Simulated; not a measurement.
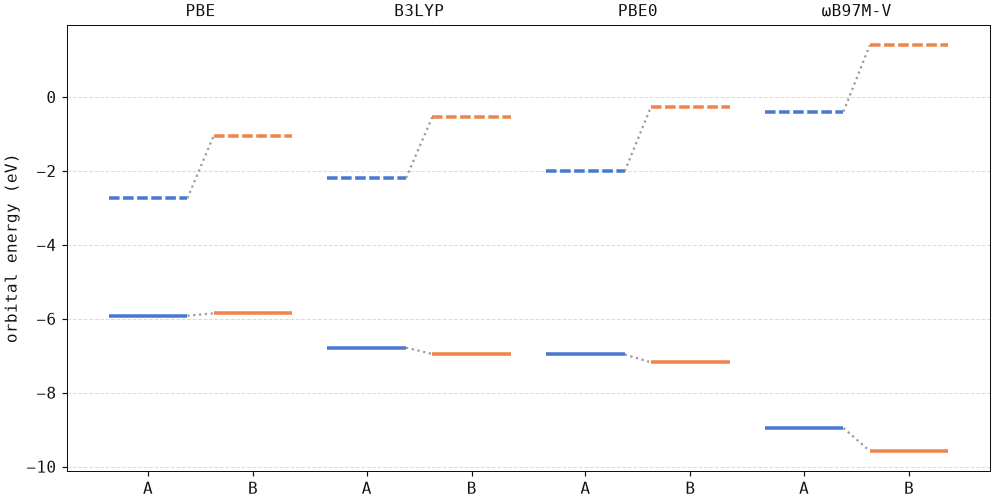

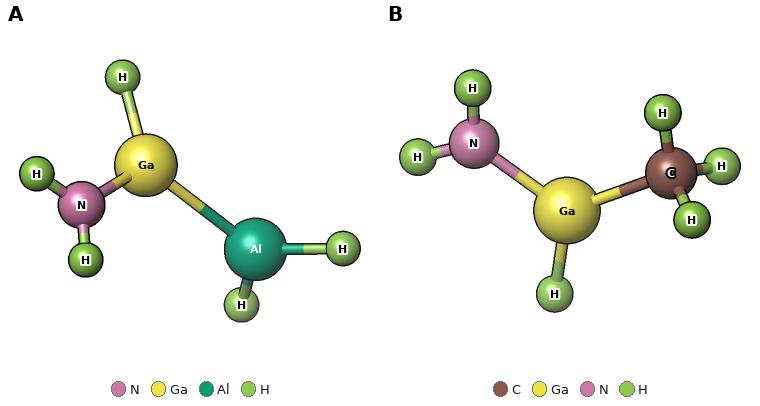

One change: A, GaAlNH₅ (SMILES [NH2][GaH][AlH2]), becomes B, CH₆GaN (SMILES [CH3][GaH][NH2]). AlH₂ on Ga is replaced by CH₃. HOMO (solid) and LUMO (dashed) computed in def2-TZVPP at PBE0-D4/def2-TZVP geometries, both minima by their frequencies, gas phase. Empty levels above zero depend strongly on the basis.

**What does the change do to HOMO and LUMO?**

PBE: the HOMO rises by 0.07 eV, the LUMO rises by 1.69 eV, and the separation goes from 3.18 to 4.80 eV. B3LYP: the HOMO falls by 0.17 eV, the LUMO rises by 1.65 eV, and the separation goes from 4.59 to 6.41 eV. PBE0: the HOMO falls by 0.21 eV, the LUMO rises by 1.74 eV, and the separation goes from 4.96 to 6.92 eV. ωB97M-V: the HOMO falls by 0.62 eV, the LUMO rises by 1.79 eV, and the separation goes from 8.56 to 10.97 eV.

**Do the functionals agree on the effect?**

Not on every direction; the HOMO shift lies between −0.62 and 0.07 eV and the LUMO shift between 1.65 and 1.79 eV, while the separations themselves differ by up to 6.2 eV between functionals.
